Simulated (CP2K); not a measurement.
# Inner-shell spectrum of pyridinium, part 2 of 2

Aim: the absorption lines of gas-phase pyridinium (C K edge), atom by atom, and how they depend on functional, basis and the core-level correction.

CP2K 2026.2; core excitations of pyridinium by linear-response TDDFT with core-valence separation.

So far. Step 2 (Geometry): The optimisation converged. Bond lengths (Å): C1–C2 1.400, C1–C6 1.400, C2–C3 1.386, C3–N4 1.355, N4–C5 1.356, C5–C6 1.386, C–H 1.088 to 1.090, N–H 1.022.

## Step 4: GW2X correction, C K edge

Level of this step: core excitations by linear-response TDDFT with core-valence separation, all-electron GAPW, PBEh(45%), GW2X correction of the core level (CP2K).

Changed: GW2X switched on. The orbitals of the earlier run with this functional and basis are copied in, so most of the SCF is skipped.

run.inp

```
&GLOBAL
  PROJECT mol
  RUN_TYPE ENERGY
  PRINT_LEVEL LOW
  PREFERRED_DIAG_LIBRARY SCALAPACK
&END GLOBAL
&FORCE_EVAL
  &DFT
    BASIS_SET_FILE_NAME EMSL_BASIS_SETS
    POTENTIAL_FILE_NAME POTENTIAL
    AUTO_BASIS RI_XAS MEDIUM
    CHARGE 1
    &MGRID
      CUTOFF 300
      REL_CUTOFF 50
      NGRIDS 5
    &END MGRID
    &QS
      METHOD GAPW
    &END QS
    &POISSON
      PERIODIC NONE
      PSOLVER WAVELET
    &END POISSON
    &SCF
      SCF_GUESS RESTART
      EPS_SCF 1.0E-07
      MAX_SCF 60
    &END SCF
    &XC
      &XC_FUNCTIONAL
        &HYB_GGA_XC_PBEH
          _BETA 0.45
        &END HYB_GGA_XC_PBEH
      &END XC_FUNCTIONAL
      &HF
        FRACTION 0.45
        &MEMORY
          MAX_MEMORY 6000
        &END MEMORY
      &END HF
    &END XC
    &XAS_TDP
      &DONOR_STATES
        DEFINE_EXCITED BY_INDEX
        ATOM_LIST 1 2 3
        STATE_TYPES 1s 1s 1s
        N_SEARCH 6
        LOCALIZE
      &END DONOR_STATES
      TAMM_DANCOFF T
      N_EXCITED 30
      GRID C 150 200
      &KERNEL
        RI_REGION 3
        &XC_FUNCTIONAL
          &HYB_GGA_XC_PBEH
            _BETA 0.45
          &END HYB_GGA_XC_PBEH
        &END XC_FUNCTIONAL
        &EXACT_EXCHANGE
          FRACTION 0.45
        &END EXACT_EXCHANGE
      &END KERNEL
      &GW2X
      &END GW2X
    &END XAS_TDP
    &LOCALIZE
    &END LOCALIZE
  &END DFT
  &SUBSYS
    &CELL
      ABC 13 13 13
      PERIODIC NONE
    &END CELL
    &TOPOLOGY
      &CENTER_COORDINATES
      &END CENTER_COORDINATES
    &END TOPOLOGY
    &COORD
      C     1.394019   -0.009660    0.031040
      C     0.702750    1.207482    0.022468
      C    -0.682577    1.198586   -0.010901
      N    -1.332837    0.010125   -0.034463
      C    -0.698198   -1.188615   -0.023437
      C     0.686658   -1.217491    0.009654
      H     2.483234   -0.016759    0.056349
      H     1.228668    2.159580    0.040802
      H    -1.300292    2.093701   -0.017249
      H    -2.354727    0.015599   -0.053684
      H    -1.327083   -2.075993   -0.038830
      H     1.200386   -2.176556    0.018251
    &END COORD
    &KIND C
      BASIS_SET aug-cc-pVDZ
      POTENTIAL ALL
    &END KIND
    &KIND N
      BASIS_SET aug-cc-pVDZ
      POTENTIAL ALL
    &END KIND
    &KIND H
      BASIS_SET aug-cc-pVDZ
      POTENTIAL ALL
    &END KIND
  &END SUBSYS
&END FORCE_EVAL
```

Started as:

```console
$ OMP_NUM_THREADS=4 cp2k.psmp -i run.inp -o run.out
```

Numbers of over 12 decimals in the logs are rounded to 6 here.

The log of the run:

```text
 [... SCF ...]
 Total energy:                                              -248.408745
 [...]
  # Start of calculations for donor state of type 1s for atom   2 of kind C
    The following localized MO(s) have been associated with the donor state(s)
    based on the overlap with the components of a minimal STO basis:
                                             Spin   MO index     overlap(sum)
                                                1          6          0.98063
    The next best overlap for spin 1 is 0.00000 for MO with index    1
    Mulliken population analysis retricted to the associated MO(s) yields:
                                                  Spin  MO index     charge
                                                     1         6      0.979
    - GW2X correction for donor MO with spin  1 and MO index    6:
                             iteration                convergence (eV)
                                     1                       11.084438
                                     2                        1.995825
                                     3                        0.025425
                                     4                        0.000004
      Final GW2X shift for this donor MO (eV):   6.000756
    Calculations done:
    First singlet XAS excitation energy (eV):                287.330263
    Ionization potentials for XPS (GW2X):                    297.842479
  # Start of calculations for donor state of type 1s for atom   3 of kind C
    The following localized MO(s) have been associated with the donor state(s)
    based on the overlap with the components of a minimal STO basis:
                                             Spin   MO index     overlap(sum)
                                                1          2          0.98534
    The next best overlap for spin 1 is 0.00000 for MO with index    1
    Mulliken population analysis retricted to the associated MO(s) yields:
                                                  Spin  MO index     charge
                                                     1         2      0.985
    - GW2X correction for donor MO with spin  1 and MO index    2:
                             iteration                convergence (eV)
[...]
Final GW2X shift for this donor MO (eV):   5.920797
    Calculations done:
    First singlet XAS excitation energy (eV):                287.579648
    Ionization potentials for XPS (GW2X):                    299.208461
  # Computing the RI 3-center Exchange integrals for batch    2(/   2) of 1 atoms of kind: C
  # Start of calculations for donor state of type 1s for atom   1 of kind C
    The following localized MO(s) have been associated with the donor state(s)
    based on the overlap with the components of a minimal STO basis:
                                             Spin   MO index     overlap(sum)
                                                1          4          0.97959
    The next best overlap for spin 1 is 0.00000 for MO with index    1
    Mulliken population analysis retricted to the associated MO(s) yields:
                                                  Spin  MO index     charge
                                                     1         4      0.978
    - GW2X correction for donor MO with spin  1 and MO index    4:
                             iteration                convergence (eV)
[...]
3                        0.028094
                                     4                        0.000005
      Final GW2X shift for this donor MO (eV):   6.020941
    Calculations done:
    First singlet XAS excitation energy (eV):                286.556400
    Ionization potentials for XPS (GW2X):                    298.243950
  !===========================================================================!
  !     End of TDDFPT driven X-rays absorption spectroscopy calculations      !
  !===========================================================================!
 ENERGY| Total FORCE_EVAL ( QS ) energy [hartree]           -247.083068
```

Elapsed: 23 s, on 4 threads of Arm Neoverse V1, shared host; peak memory 2.2 GiB; 69 s of CPU time.

The closing ENERGY line (-247.083 Ha) differs from the SCF total energy (-248.409 Ha); it is printed after the GW2X step and isn't used here.

Against PBEh(45%) in aug-cc-pVDZ, the leading lines move by +6.02 eV (C1, to 286.56), +6.00 eV (C2, to 287.33) and +5.92 eV (C3, to 287.58).

```
atom  GW2X shift (eV)  core ionisation energy (eV)  leading line (eV)  term value (eV)
  C1             6.02                       298.24             286.56            11.68
  C2             6.00                       297.84             287.33            10.51
  C3             5.92                       299.21             287.58            11.63
```

## Step 5: Another functional, C K edge

Changed: functional from PBEh(45%) to PBE0.

run.inp

```
&GLOBAL
  PROJECT mol
  RUN_TYPE ENERGY
  PRINT_LEVEL LOW
  PREFERRED_DIAG_LIBRARY SCALAPACK
&END GLOBAL
&FORCE_EVAL
  &DFT
    BASIS_SET_FILE_NAME EMSL_BASIS_SETS
    POTENTIAL_FILE_NAME POTENTIAL
    AUTO_BASIS RI_XAS MEDIUM
    CHARGE 1
    &MGRID
      CUTOFF 300
      REL_CUTOFF 50
      NGRIDS 5
    &END MGRID
    &QS
      METHOD GAPW
    &END QS
    &POISSON
      PERIODIC NONE
      PSOLVER WAVELET
    &END POISSON
    &SCF
      SCF_GUESS ATOMIC
      EPS_SCF 1.0E-07
      MAX_SCF 60
    &END SCF
    &XC
      &XC_FUNCTIONAL
        &HYB_GGA_XC_PBEH
        &END HYB_GGA_XC_PBEH
      &END XC_FUNCTIONAL
      &HF
        FRACTION 0.25
        &MEMORY
          MAX_MEMORY 6000
        &END MEMORY
      &END HF
    &END XC
    &XAS_TDP
      &DONOR_STATES
        DEFINE_EXCITED BY_INDEX
        ATOM_LIST 1 2 3
        STATE_TYPES 1s 1s 1s
        N_SEARCH 6
        LOCALIZE
      &END DONOR_STATES
      TAMM_DANCOFF T
      N_EXCITED 30
      GRID C 150 200
      &KERNEL
        RI_REGION 3
        &XC_FUNCTIONAL
          &HYB_GGA_XC_PBEH
          &END HYB_GGA_XC_PBEH
        &END XC_FUNCTIONAL
        &EXACT_EXCHANGE
          FRACTION 0.25
        &END EXACT_EXCHANGE
      &END KERNEL
    &END XAS_TDP
    &LOCALIZE
    &END LOCALIZE
  &END DFT
  &SUBSYS
    &CELL
      ABC 13 13 13
      PERIODIC NONE
    &END CELL
    &TOPOLOGY
      &CENTER_COORDINATES
      &END CENTER_COORDINATES
    &END TOPOLOGY
    &COORD
      C     1.394019   -0.009660    0.031040
      C     0.702750    1.207482    0.022468
      C    -0.682577    1.198586   -0.010901
      N    -1.332837    0.010125   -0.034463
      C    -0.698198   -1.188615   -0.023437
      C     0.686658   -1.217491    0.009654
      H     2.483234   -0.016759    0.056349
      H     1.228668    2.159580    0.040802
      H    -1.300292    2.093701   -0.017249
      H    -2.354727    0.015599   -0.053684
      H    -1.327083   -2.075993   -0.038830
      H     1.200386   -2.176556    0.018251
    &END COORD
    &KIND C
      BASIS_SET aug-cc-pVDZ
      POTENTIAL ALL
    &END KIND
    &KIND N
      BASIS_SET aug-cc-pVDZ
      POTENTIAL ALL
    &END KIND
    &KIND H
      BASIS_SET aug-cc-pVDZ
      POTENTIAL ALL
    &END KIND
  &END SUBSYS
&END FORCE_EVAL
```

The log of the run:

```text
 [... SCF ...]
 Total energy:                                              -248.386405
 [...]
  # Start of calculations for donor state of type 1s for atom   2 of kind C
    The following localized MO(s) have been associated with the donor state(s)
    based on the overlap with the components of a minimal STO basis:
                                             Spin   MO index     overlap(sum)
                                                1          6          0.97665
[...]
Mulliken population analysis retricted to the associated MO(s) yields:
                                                  Spin  MO index     charge
                                                     1         4      0.973
    Calculations done:
    First singlet XAS excitation energy (eV):                275.039771
  !===========================================================================!
  !     End of TDDFPT driven X-rays absorption spectroscopy calculations      !
  !===========================================================================!
 ENERGY| Total FORCE_EVAL ( QS ) energy [hartree]           -248.386405
```

Elapsed: 54 s, on 4 threads; peak memory 2.2 GiB; 2.6 min of CPU time.

Against PBEh(45%) in aug-cc-pVDZ, the leading lines move by -5.50 eV (C1, to 275.04), -5.89 eV (C2, to 275.44) and -5.48 eV (C3, to 276.18); the strength of C1's goes from 0.0574 to 0.0431. The next line of C1 over the strength cut lies 5.23 eV higher, against 5.74.

## Step 6: GW2X on another functional, C K edge

Changed: functional from PBEh(45%) to PBE0 and GW2X switched on. The orbitals of the earlier run with this functional and basis are copied in, so most of the SCF is skipped.

run.inp

```
&GLOBAL
  PROJECT mol
  RUN_TYPE ENERGY
  PRINT_LEVEL LOW
  PREFERRED_DIAG_LIBRARY SCALAPACK
&END GLOBAL
&FORCE_EVAL
  &DFT
    BASIS_SET_FILE_NAME EMSL_BASIS_SETS
    POTENTIAL_FILE_NAME POTENTIAL
    AUTO_BASIS RI_XAS MEDIUM
    CHARGE 1
    &MGRID
      CUTOFF 300
      REL_CUTOFF 50
      NGRIDS 5
    &END MGRID
    &QS
      METHOD GAPW
    &END QS
    &POISSON
      PERIODIC NONE
      PSOLVER WAVELET
    &END POISSON
    &SCF
      SCF_GUESS RESTART
      EPS_SCF 1.0E-07
      MAX_SCF 60
    &END SCF
    &XC
      &XC_FUNCTIONAL
        &HYB_GGA_XC_PBEH
        &END HYB_GGA_XC_PBEH
      &END XC_FUNCTIONAL
      &HF
        FRACTION 0.25
        &MEMORY
          MAX_MEMORY 6000
        &END MEMORY
      &END HF
    &END XC
    &XAS_TDP
      &DONOR_STATES
        DEFINE_EXCITED BY_INDEX
        ATOM_LIST 1 2 3
        STATE_TYPES 1s 1s 1s
        N_SEARCH 6
        LOCALIZE
      &END DONOR_STATES
      TAMM_DANCOFF T
      N_EXCITED 30
      GRID C 150 200
      &KERNEL
        RI_REGION 3
        &XC_FUNCTIONAL
          &HYB_GGA_XC_PBEH
          &END HYB_GGA_XC_PBEH
        &END XC_FUNCTIONAL
        &EXACT_EXCHANGE
          FRACTION 0.25
        &END EXACT_EXCHANGE
      &END KERNEL
      &GW2X
      &END GW2X
    &END XAS_TDP
    &LOCALIZE
    &END LOCALIZE
  &END DFT
  &SUBSYS
    &CELL
      ABC 13 13 13
      PERIODIC NONE
    &END CELL
    &TOPOLOGY
      &CENTER_COORDINATES
      &END CENTER_COORDINATES
    &END TOPOLOGY
    &COORD
      C     1.394019   -0.009660    0.031040
      C     0.702750    1.207482    0.022468
      C    -0.682577    1.198586   -0.010901
      N    -1.332837    0.010125   -0.034463
      C    -0.698198   -1.188615   -0.023437
      C     0.686658   -1.217491    0.009654
      H     2.483234   -0.016759    0.056349
      H     1.228668    2.159580    0.040802
      H    -1.300292    2.093701   -0.017249
      H    -2.354727    0.015599   -0.053684
      H    -1.327083   -2.075993   -0.038830
      H     1.200386   -2.176556    0.018251
    &END COORD
    &KIND C
      BASIS_SET aug-cc-pVDZ
      POTENTIAL ALL
    &END KIND
    &KIND N
      BASIS_SET aug-cc-pVDZ
      POTENTIAL ALL
    &END KIND
    &KIND H
      BASIS_SET aug-cc-pVDZ
      POTENTIAL ALL
    &END KIND
  &END SUBSYS
&END FORCE_EVAL
```

The log of the run:

```text
 [... SCF ...]
 Total energy:                                              -248.386405
 [...]
  # Start of calculations for donor state of type 1s for atom   2 of kind C
    The following localized MO(s) have been associated with the donor state(s)
    based on the overlap with the components of a minimal STO basis:
                                             Spin   MO index     overlap(sum)
                                                1          6          0.97665
[...]
4                        0.000005
      Final GW2X shift for this donor MO (eV):  13.267394
    Calculations done:
    First singlet XAS excitation energy (eV):                288.307165
    Ionization potentials for XPS (GW2X):                    298.041385
  !===========================================================================!
  !     End of TDDFPT driven X-rays absorption spectroscopy calculations      !
  !===========================================================================!
 ENERGY| Total FORCE_EVAL ( QS ) energy [hartree]           -247.071983
```

It took 23 s on 4 threads; peak memory 2.2 GiB; 68 s of CPU time.

The closing ENERGY line (-247.072 Ha) differs from the SCF total energy (-248.386 Ha); it is printed after the GW2X step and isn't used here.

Against PBEh(45%) in aug-cc-pVDZ, the leading lines move by +7.77 eV (C1, to 288.31), +7.37 eV (C2, to 288.70) and +7.66 eV (C3, to 289.32). The next line of C1 over the strength cut lies 5.23 eV higher, against 5.74.

| atom | GW2X shift (eV) | core ionisation energy (eV) | leading line (eV) | term value (eV) |
| --- | --- | --- | --- | --- |
| C1 | 13.27 | 298.04 | 288.31 | 9.73 |
| C2 | 13.26 | 297.73 | 288.70 | 9.03 |
| C3 | 13.14 | 298.96 | 289.32 | 9.64 |

## Step 7: Another basis, C K edge

Changed: basis from aug-cc-pVDZ to 6-31G*.

run.inp

```
&GLOBAL
  PROJECT mol
  RUN_TYPE ENERGY
  PRINT_LEVEL LOW
  PREFERRED_DIAG_LIBRARY SCALAPACK
&END GLOBAL
&FORCE_EVAL
  &DFT
    BASIS_SET_FILE_NAME EMSL_BASIS_SETS
    POTENTIAL_FILE_NAME POTENTIAL
    AUTO_BASIS RI_XAS MEDIUM
    CHARGE 1
    &MGRID
      CUTOFF 300
      REL_CUTOFF 50
      NGRIDS 5
    &END MGRID
    &QS
      METHOD GAPW
    &END QS
    &POISSON
      PERIODIC NONE
      PSOLVER WAVELET
    &END POISSON
    &SCF
      SCF_GUESS ATOMIC
      EPS_SCF 1.0E-07
      MAX_SCF 60
    &END SCF
    &XC
      &XC_FUNCTIONAL
        &HYB_GGA_XC_PBEH
          _BETA 0.45
        &END HYB_GGA_XC_PBEH
      &END XC_FUNCTIONAL
      &HF
        FRACTION 0.45
        &MEMORY
          MAX_MEMORY 6000
        &END MEMORY
      &END HF
    &END XC
    &XAS_TDP
      &DONOR_STATES
        DEFINE_EXCITED BY_INDEX
        ATOM_LIST 1 2 3
        STATE_TYPES 1s 1s 1s
        N_SEARCH 6
        LOCALIZE
      &END DONOR_STATES
      TAMM_DANCOFF T
      N_EXCITED 30
      GRID C 150 200
      &KERNEL
        RI_REGION 3
        &XC_FUNCTIONAL
          &HYB_GGA_XC_PBEH
            _BETA 0.45
          &END HYB_GGA_XC_PBEH
        &END XC_FUNCTIONAL
        &EXACT_EXCHANGE
          FRACTION 0.45
        &END EXACT_EXCHANGE
      &END KERNEL
    &END XAS_TDP
    &LOCALIZE
    &END LOCALIZE
  &END DFT
  &SUBSYS
    &CELL
      ABC 13 13 13
      PERIODIC NONE
    &END CELL
    &TOPOLOGY
      &CENTER_COORDINATES
      &END CENTER_COORDINATES
    &END TOPOLOGY
    &COORD
      C     1.394019   -0.009660    0.031040
      C     0.702750    1.207482    0.022468
      C    -0.682577    1.198586   -0.010901
      N    -1.332837    0.010125   -0.034463
      C    -0.698198   -1.188615   -0.023437
      C     0.686658   -1.217491    0.009654
      H     2.483234   -0.016759    0.056349
      H     1.228668    2.159580    0.040802
      H    -1.300292    2.093701   -0.017249
      H    -2.354727    0.015599   -0.053684
      H    -1.327083   -2.075993   -0.038830
      H     1.200386   -2.176556    0.018251
    &END COORD
    &KIND C
      BASIS_SET 6-31G*
      POTENTIAL ALL
    &END KIND
    &KIND N
      BASIS_SET 6-31G*
      POTENTIAL ALL
    &END KIND
    &KIND H
      BASIS_SET 6-31G*
      POTENTIAL ALL
    &END KIND
  &END SUBSYS
&END FORCE_EVAL
```

The log of the run:

```text
 [... SCF ...]
 Total energy:                                              -248.376085
 [...]
  # Start of calculations for donor state of type 1s for atom   2 of kind C
    The following localized MO(s) have been associated with the donor state(s)
    based on the overlap with the components of a minimal STO basis:
                                             Spin   MO index     overlap(sum)
                                                1          6          0.99716
[...]
Mulliken population analysis retricted to the associated MO(s) yields:
                                                  Spin  MO index     charge
                                                     1         4      0.998
    Calculations done:
    First singlet XAS excitation energy (eV):                280.510599
  !===========================================================================!
  !     End of TDDFPT driven X-rays absorption spectroscopy calculations      !
  !===========================================================================!
 ENERGY| Total FORCE_EVAL ( QS ) energy [hartree]           -248.376085
```

Elapsed: 31 s, on 4 threads; peak memory 1.4 GiB; 66 s of CPU time.

Against PBEh(45%) in aug-cc-pVDZ, the leading lines move by -0.03 eV (C1, to 280.51), 0.00 eV (C2, to 281.33) and -0.02 eV (C3, to 281.64). The next line of C1 over the strength cut lies 6.40 eV higher, against 5.74.

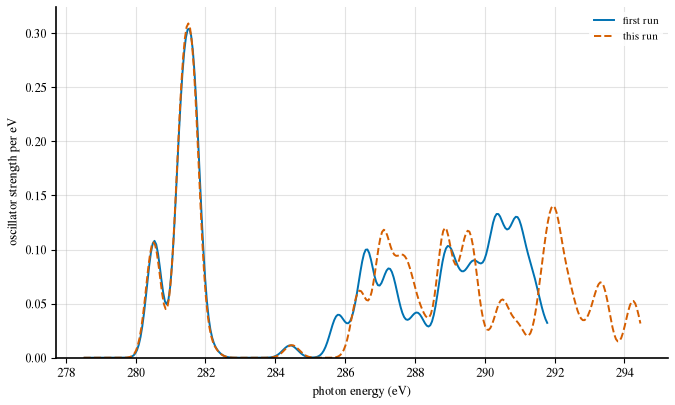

This run beside the first.

## Step 8: The C K edge level by level

```csv
level,exact exchange (%),C1 (eV),C2 (eV),C3 (eV)
PBE0,25,275.04,275.44,276.18
PBEh(45%),45,280.54,281.33,281.66
PBE0 + GW2X,25,288.31,288.70,289.32
PBEh(45%) + GW2X,45,286.56,287.33,287.58
```

Leading lines.

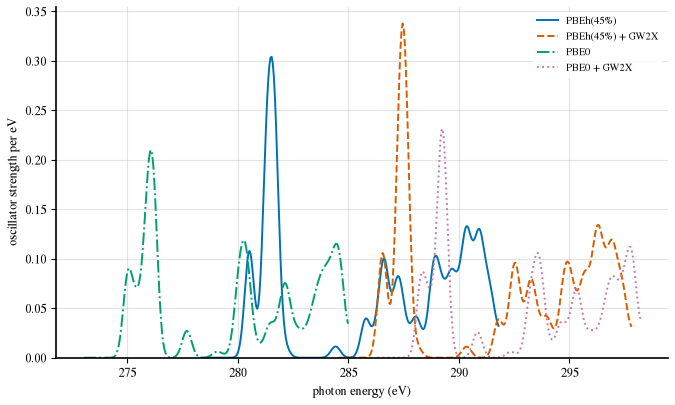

The spectrum at each level.

## Step 9: Outcome

```
C 1s ionisation energy, PBEh(45%) + GW2X  : C1 298.24, C2 297.84 and C3 299.21 eV
C K edge, leading lines, PBEh(45%) + GW2X : C1 286.56 eV, C2 287.33 eV and C3 287.58 eV
```

**Reading.** With GW2X the ionisation energy of C1 follows the functional less (298.04 and 298.24 eV) than the term value does (9.73 and 11.68 eV). At the C K edge the leading line of C1 moves from 275.0 eV (PBE0) to 280.5 eV (PBEh(45%)); with GW2X it lies at 288.3 eV (PBE0) and 286.6 eV (PBEh(45%)). At PBEh(45%) + GW2X the leading lines run from C1 (bonded to 2 C and H) to C3 (bonded to C, N and H) over 1.02 eV. Lines are vertical, at one geometry, with no vibrational structure. GW2X ionisation energies and lines can be off by 1 to 2 eV either way, and a good line position may hide errors that cancel. These values hold no scalar relativity, about 0.1 eV for C 1s. Rydberg lines, and the discretised continuum above threshold, depend on the basis and the box. The ion (charge +1) is isolated, with no counter-ion or solvent.

[Banner, clock and machine lines of the logs are left out without a mark of their own.]

[Logs are printed without paths, hosts, clocks, repeated set-up lines and the standing remarks that a program may print on its own settings, such as how far it seeks lower states.]

[Hosts, paths, dates, database ids (printed as entryN), source tags and the programs' standing remarks are cut or masked in the printed files.]
